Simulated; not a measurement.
## Run report: C₃H₁₂AlN (charge +1), geometry relaxation (part 1 of 2)

- system: C₃H₁₂AlN, charge +1, multiplicity 2
- method: PBE0/def2-SVP, UKS

The geometry comes from this level: PBE0-D4/def2-TZVP.

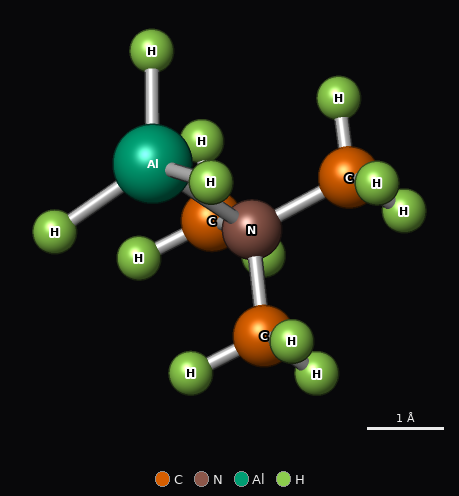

**Figure 1.** The input geometry (ball-and-stick view, seen at a tilt). Sticks mark near contacts.

### The input
```yaml
crystal:
  periodic: [false, false, false]
  atoms:
    - symbol: C
      position_ang: [-0.410030, 0.333490, -1.422360]
    - symbol: N
      position_ang: [0.091540, -0.040900, -0.095470]
    - symbol: C
      position_ang: [1.374430, 0.621560, 0.164800]
    - symbol: C
      position_ang: [0.248370, -1.496930, -0.007280]
    - symbol: Al
      position_ang: [-1.266110, 0.565730, 1.320390]
    - symbol: H
      position_ang: [-0.544290, 1.414480, -1.463590]
    - symbol: H
      position_ang: [0.293440, 0.022320, -2.203250]
    - symbol: H
      position_ang: [-1.374660, -0.145770, -1.589950]
    - symbol: H
      position_ang: [1.721230, 0.353090, 1.162760]
    - symbol: H
      position_ang: [1.236220, 1.701960, 0.121050]
    - symbol: H
      position_ang: [2.123090, 0.318450, -0.576240]
    - symbol: H
      position_ang: [0.596680, -1.760740, 0.991400]
    - symbol: H
      position_ang: [0.969260, -1.853650, -0.751970]
    - symbol: H
      position_ang: [-0.717070, -1.973220, -0.178530]
    - symbol: H
      position_ang: [-1.270920, 2.146180, 1.036030]
    - symbol: H
      position_ang: [-2.552060, -0.268800, 0.842230]
    - symbol: H
      position_ang: [-0.519120, 0.062750, 2.649950]
basis:
  gaussian:
    orbitals: def2-SVP
magnetization:
  spin_polarized: true
  initial_magnetization: 1
hamiltonian:
  xc: {name: PBE0}
relax: {}
total_charge: 1
```

Run on 8 threads of Arm Neoverse V2, 24 GiB of memory available, shared host.

Run as:
```bash
dft run job.yaml --threads 8 --pin off --max-ram 17400MiB --events-out events.jsonl --progress --plain --runs-dir runs
```

### The program's output
```
The last accepted step is kept in runs//last_step.txt (removed where the run ends without a failure and the disk answers)
Functional definition: PBE0
  name "PBE0"
  parameter a = 0.25
  parameter kappa = 0.804
  parameter beta = 0.06672455060314922
  exchange = (1 - a)*pbe_x(kappa = kappa, mu = beta*pi^2/3) + a*exact_x
  correlation = pbe_c(beta = beta)
1502 factors; integrals over basis functions are off by at most 3.5e-4 eV
mean field evaluation 1: about -11357.3894 eV, gradient 4.9e1 eV
mean field evaluation 2: about -11339.1796 eV, gradient 7.5e1 eV
mean field evaluation 4: about -11369.3922 eV, gradient 3.9e0 eV
mean field evaluation 8: about -11369.5527 eV, gradient 2.9e-1 eV
mean field evaluation 16: about -11369.5698 eV, gradient 3.9e-2 eV
mean field evaluation 32: about -11369.5699 eV, gradient 5.5e-5 eV
mean field evaluation 64: about -11368.6088 eV, gradient 9.9e0 eV
mean field evaluation 96: about -11368.4623 eV, gradient 4.4e0 eV
mean field -11369.56993822 eV, -417.8239886581 hartree, gradient 4.3e-6 eV, S^2 0.762875; 12 other end points of the search recorded, 0 dependent functions left out
the calculation of the forces begins
reference -11369.56997344 eV, -417.8239899527 hartree; 25, 24 occupied and 109, 110 virtual orbitals, 1502 factors
relax step   1: F+E_penalty+E_count = -11369.56993822 eV  Δ(F+E_penalty+E_count) = +0.000e0 eV  max|allowed force component| = 2.427e0 eV/Å  Δτ_max = 0.0000 Å  (299 SCF iters, accepted)
these checks for a lower state are left out or cut short: starts, cluster_reference, orbital_swaps, neighbouring_geometries, increment
1502 factors; integrals over basis functions are off by at most 3.6e-4 eV
mean field -11370.04422483 eV, -417.8414183696 hartree, gradient 1.8e-5 eV, S^2 0.759900; 1 other end points of the search recorded, 0 dependent functions left out
[... from here on the field's lines of each further geometry are left out, up to the last ...]
relax step   2: F+E_penalty+E_count = -11370.04422483 eV  Δ(F+E_penalty+E_count) = -4.743e-1 eV  max|allowed force component| = 1.577e0 eV/Å  Δτ_max = 0.1949 Å  (49 SCF iters, accepted)
relax step   3: F+E_penalty+E_count = -11370.25619260 eV  Δ(F+E_penalty+E_count) = -2.120e-1 eV  max|allowed force component| = 7.084e-1 eV/Å  Δτ_max = 0.1924 Å  (34 SCF iters, accepted)
relax step   4: F+E_penalty+E_count = -11370.31425911 eV  Δ(F+E_penalty+E_count) = -5.807e-2 eV  max|allowed force component| = 2.146e-1 eV/Å  Δτ_max = 0.1260 Å  (32 SCF iters, accepted)
relax step   5: F+E_penalty+E_count = -11370.32151933 eV  Δ(F+E_penalty+E_count) = -7.260e-3 eV  max|allowed force component| = 3.783e-2 eV/Å  Δτ_max = 0.0582 Å  (32 SCF iters, accepted)
relax step   6: F+E_penalty+E_count = -11370.32202415 eV  Δ(F+E_penalty+E_count) = -5.048e-4 eV  max|allowed force component| = 1.163e-2 eV/Å  Δτ_max = 0.0164 Å  (29 SCF iters, accepted)
relax step   7: F+E_penalty+E_count = -11370.32226418 eV  Δ(F+E_penalty+E_count) = -2.400e-4 eV  max|allowed force component| = 9.983e-3 eV/Å  Δτ_max = 0.0277 Å  (28 SCF iters, accepted)
relax step   8: F+E_penalty+E_count = -11370.32236217 eV  Δ(F+E_penalty+E_count) = -9.799e-5 eV  max|allowed force component| = 1.541e-2 eV/Å  Δτ_max = 0.0124 Å  (27 SCF iters, accepted)
relax step   9: F+E_penalty+E_count = -11370.32322537 eV  Δ(F+E_penalty+E_count) = -8.632e-4 eV  max|allowed force component| = 3.923e-2 eV/Å  Δτ_max = 0.0314 Å  (28 SCF iters, accepted)
relax step  10: F+E_penalty+E_count = -11370.32816894 eV  Δ(F+E_penalty+E_count) = -4.944e-3 eV  max|allowed force component| = 9.987e-2 eV/Å  Δτ_max = 0.0698 Å  (28 SCF iters, accepted)
relax step  11: F+E_penalty+E_count = -11370.34795834 eV  Δ(F+E_penalty+E_count) = -1.979e-2 eV  max|allowed force component| = 2.062e-1 eV/Å  Δτ_max = 0.1478 Å  (33 SCF iters, accepted)
relax step  12: F+E_penalty+E_count = -11370.42127104 eV  Δ(F+E_penalty+E_count) = -7.331e-2 eV  max|allowed force component| = 4.192e-1 eV/Å  Δτ_max = 0.1911 Å  (33 SCF iters, accepted)
relax step  13: F+E_penalty+E_count = -11370.55325858 eV  Δ(F+E_penalty+E_count) = -1.320e-1 eV  max|allowed force component| = 3.049e-1 eV/Å  Δτ_max = 0.1951 Å  (32 SCF iters, accepted)
relax step  14: F+E_penalty+E_count = -11370.59201649 eV  Δ(F+E_penalty+E_count) = -3.876e-2 eV  max|allowed force component| = 1.807e-1 eV/Å  Δτ_max = 0.1916 Å  (31 SCF iters, accepted)
relax step  15: F+E_penalty+E_count = -11370.58792638 eV  Δ(F+E_penalty+E_count) = +4.090e-3 eV  max|allowed force component| = 3.890e-1 eV/Å  Δτ_max = 0.1374 Å  (31 SCF iters, rejected (line search))
relax step  16: F+E_penalty+E_count = -11370.60020840 eV  Δ(F+E_penalty+E_count) = -8.192e-3 eV  max|allowed force component| = 8.967e-2 eV/Å  Δτ_max = 0.0660 Å  (32 SCF iters, accepted)
relax step  17: F+E_penalty+E_count = -11370.60084801 eV  Δ(F+E_penalty+E_count) = -6.396e-4 eV  max|allowed force component| = 4.054e-2 eV/Å  Δτ_max = 0.0472 Å  (32 SCF iters, accepted)
relax step  18: F+E_penalty+E_count = -11370.59664379 eV  Δ(F+E_penalty+E_count) = +4.204e-3 eV  max|allowed force component| = 4.717e-1 eV/Å  Δτ_max = 0.0501 Å  (29 SCF iters, rejected (line search))
relax step  19: F+E_penalty+E_count = -11370.60189758 eV  Δ(F+E_penalty+E_count) = -1.050e-3 eV  max|allowed force component| = 1.465e-2 eV/Å  Δτ_max = 0.0195 Å  (27 SCF iters, accepted)
relax step  20: F+E_penalty+E_count = -11370.60196948 eV  Δ(F+E_penalty+E_count) = -7.190e-5 eV  max|allowed force component| = 4.377e-3 eV/Å  Δτ_max = 0.0159 Å  (26 SCF iters, accepted)
relax step  21: F+E_penalty+E_count = -11370.60201309 eV  Δ(F+E_penalty+E_count) = -4.361e-5 eV  max|allowed force component| = 6.240e-3 eV/Å  Δτ_max = 0.0130 Å  (26 SCF iters, accepted)
the calculation of the forces begins
reference -11370.60207937 eV, -417.8619191458 hartree; 25, 24 occupied and 109, 110 virtual orbitals, 1504 factors
relax step  22: F+E_penalty+E_count = -11370.60204404 eV  Δ(F+E_penalty+E_count) = -3.095e-5 eV  max|allowed force component| = 9.712e-3 eV/Å  Δτ_max = 0.0169 Å  (27 SCF iters, accepted)
1504 factors; integrals over basis functions are off by at most 6.3e-4 eV
mean field evaluation 256: about -11370.5681 eV, gradient 3.9e-1 eV
```

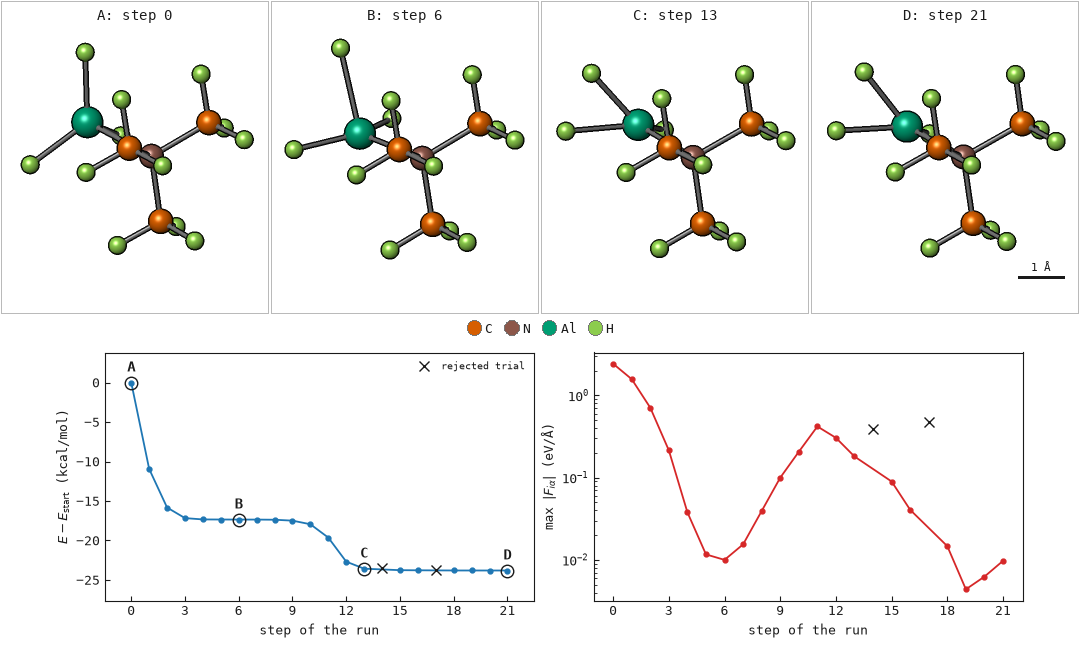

**Figure 2.** Frames of the relaxation (ball-and-stick view, seen at a tilt) above the curves, on which the letters mark them (the first geometry is step 0 here and step 1 in the log).

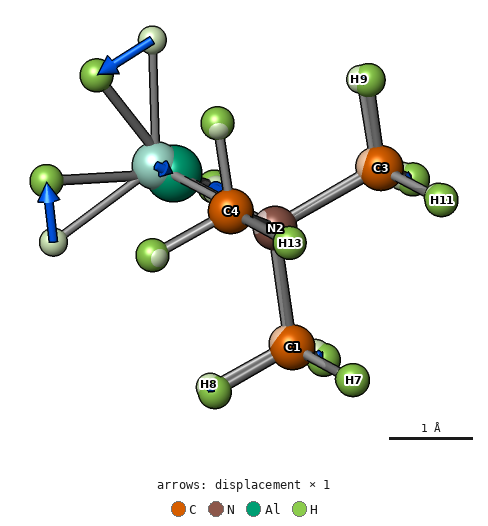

**Figure 3.** Start (faint) and end (solid) with the displacements as blue arrows, at true length (ball-and-stick view, seen at a tilt). The two geometries are laid on each other by the best rigid fit. The largest move after the best rigid fit is that of H17, 0.81 Å. By element the largest moves are H 0.81 Å, Al 0.26 Å, C 0.08 Å, N 0.05 Å. Among the contacts that change: N2–Al5 2.053 → 1.970 Å, Al5–H16 1.606 → 1.673 Å, Al5–H15 1.606 → 1.560 Å, C1–N2 1.467 → 1.488 Å. Among the angles that change: H16–Al5–H17 117.1° → 50.4°, N2–Al5–H15 99.8° → 115.5°, H15–Al5–H16 117.2° → 130.1°. Over 21 geometry steps the energy falls by 23.8 kcal/mol. Largest force component: 2.4 eV/Å at the start, 0.0097 eV/Å at the end. The line search rejected the trial steps at points 14, 17 (counted from 0) and went back. (Atoms are counted from 1 in the order of the input.)

```
mean field -11370.60204404 eV, -417.8619178476 hartree, gradient 2.5e-5 eV, S^2 0.753438; 1 other end points of the search recorded, 0 dependent functions left out
the calculation of the forces begins
reference -11370.60207937 eV, -417.8619191458 hartree; 25, 24 occupied and 109, 110 virtual orbitals, 1504 factors
Total energy: -11370.60207937 eV, -417.8619191458 hartree
Atom 0 at    -0.382767     0.349292    -1.480105 Å, force    -0.000017    -0.000320     0.001441 eV/Å
Atom 1 at     0.111485    -0.001909    -0.121408 Å, force    -0.009712    -0.004577    -0.002269 eV/Å
Atom 2 at     1.435793     0.634756     0.109637 Å, force     0.001484     0.004366     0.002209 eV/Å
Atom 3 at     0.225977    -1.476384     0.012747 Å, force    -0.002680     0.004428    -0.002360 eV/Å
Atom 4 at    -1.155302     0.760567     1.180555 Å, force     0.001623    -0.003923     0.000262 eV/Å
Atom 5 at    -0.486190     1.440080    -1.573218 Å, force     0.001512    -0.000516    -0.000463 eV/Å
Atom 6 at     0.331040    -0.004575    -2.240220 Å, force    -0.000272    -0.000156    -0.000362 eV/Å
Atom 7 at    -1.356216    -0.129079    -1.661494 Å, force     0.001328    -0.000594    -0.000139 eV/Å
Atom 8 at     1.811033     0.370685     1.108935 Å, force     0.000060    -0.000788     0.000948 eV/Å
Atom 9 at     1.348243     1.727664     0.027044 Å, force    -0.000284     0.000394     0.000316 eV/Å
Atom 10 at     2.156817     0.279546    -0.642906 Å, force     0.001609    -0.000475    -0.000572 eV/Å
Atom 11 at     0.586115    -1.734841     1.017882 Å, force     0.001798    -0.000794     0.000411 eV/Å
Atom 12 at     0.938315    -1.862724    -0.732100 Å, force    -0.000486     0.000055     0.001324 eV/Å
Atom 13 at    -0.753233    -1.945682    -0.154155 Å, force     0.000803     0.000172    -0.000427 eV/Å
Atom 14 at    -1.324027     2.310080     1.123185 Å, force     0.000671    -0.000195    -0.000159 eV/Å
Atom 15 at    -2.271795    -0.432980     1.540141 Å, force     0.002709     0.001781     0.000020 eV/Å
Atom 16 at    -1.215291    -0.284497     2.485450 Å, force    -0.000145     0.001142    -0.000179 eV/Å
Dipole moment:     0.004264    -0.104238     0.012071 e Å
```

### Trajectory as extended XYZ (Å, eV, eV/Å), 13 of the 22 frames kept, from step=1 to step=22
```
17
Properties=species:S:1:pos:R:3:forces:R:3 step=1 energy=-11369.56994
C    -0.4100    0.3335   -1.4224   -0.1493   0.0772   0.0262
N     0.0915   -0.0409   -0.0955   -0.3190   0.1488   0.2552
C     1.3744    0.6216    0.1648   -0.1359   0.1262   0.0503
C     0.2484   -1.4969   -0.0073   -0.1831   0.0358   0.0424
Al   -1.2661    0.5657    1.3204   -0.2031   0.3028  -2.4267
H    -0.5443    1.4145   -1.4636    0.0099   0.3307  -0.1248
H     0.2934    0.0223   -2.2033    0.1005  -0.0413  -0.1502
H    -1.3747   -0.1458   -1.5899   -0.2589  -0.1746  -0.1658
H     1.7212    0.3531    1.1628    0.2720  -0.0889   0.3037
H     1.2362    1.7020    0.1211    0.0707   0.3183  -0.0592
H     2.1231    0.3185   -0.5762    0.1684  -0.0770  -0.0829
H     0.5967   -1.7607    0.9914    0.2053  -0.2136   0.2937
H     0.9693   -1.8537   -0.7520    0.1636  -0.0860  -0.0837
H    -0.7171   -1.9732   -0.1785   -0.2189  -0.2265  -0.1033
H    -1.2709    2.1462    1.0360    0.3709   0.3344   0.5454
H    -2.5521   -0.2688    0.8422   -0.1029  -0.5584   0.4738
H    -0.5191    0.0628    2.6500    0.2097  -0.2081   1.2058
17
Properties=species:S:1:pos:R:3:forces:R:3 step=3 energy=-11370.25619
C    -0.3995    0.3331   -1.4869    0.0051   0.0107  -0.1640
N     0.0986   -0.0407   -0.1447   -0.0823   0.0225   0.2614
C     1.3858    0.6334    0.1469    0.1908   0.0441   0.0148
C     0.2463   -1.5107   -0.0274    0.0697  -0.1834  -0.0034
Al   -1.3247    0.6181    1.0565   -0.4636   0.2358   0.1282
H    -0.5219    1.4265   -1.5506    0.0258  -0.0326  -0.0264
H     0.3166    0.0149   -2.2621   -0.0295   0.0172  -0.0175
H    -1.3661   -0.1601   -1.6792    0.0433  -0.0002  -0.0239
H     1.7361    0.3669    1.1578   -0.0888   0.0254  -0.0877
H     1.2685    1.7256    0.0829   -0.0151  -0.0688   0.0015
H     2.1547    0.3131   -0.5758   -0.0657   0.0077  -0.0026
H     0.5942   -1.7801    0.9836   -0.0647   0.0702  -0.0842
H     0.9913   -1.8769   -0.7532   -0.0430   0.0502   0.0007
H    -0.7159   -2.0082   -0.2214    0.0481   0.0500   0.0112
H    -1.1143    2.2211    1.3644   -0.0754  -0.7084  -0.1417
H    -2.5473   -0.4800    1.1477    0.5506   0.4716  -0.0469
H    -0.8023    0.2039    2.7615   -0.0054  -0.0119   0.1807
```

The run behind this (17 atoms in its input) took 57 s on 8 threads of Arm Neoverse V2. The machine was shared, and the program was a development build.
